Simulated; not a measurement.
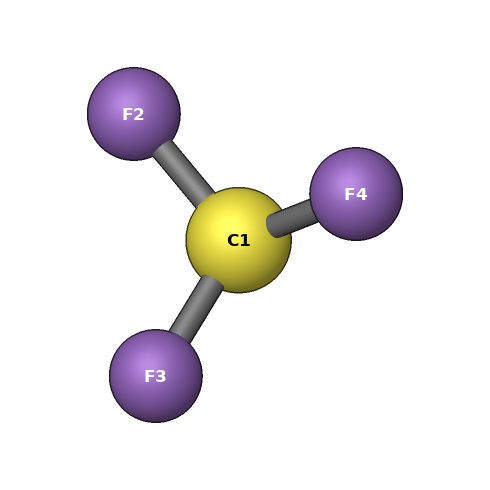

The questions are on Mulliken charges. State: neutral, doublet. The computed structure is the end point of a PBE0-D4/def2-TZVP optimisation. Method: UKS PBE0-D4/def2-TZVP.

List the Mulliken charges.

```
atom  value (e)
  C1       0.39
  F2      −0.13
  F3      −0.13
  F4      −0.13
```

Mulliken values depend strongly on the basis set and can even reverse the polarity of a bond.

The PBE0-D4/def2-TZVP vibrational analysis behind this (4 atoms in its input) took 12 s of wall time on 4 threads of AMD EPYC 7R13. The host was shared, and the program was a development build.
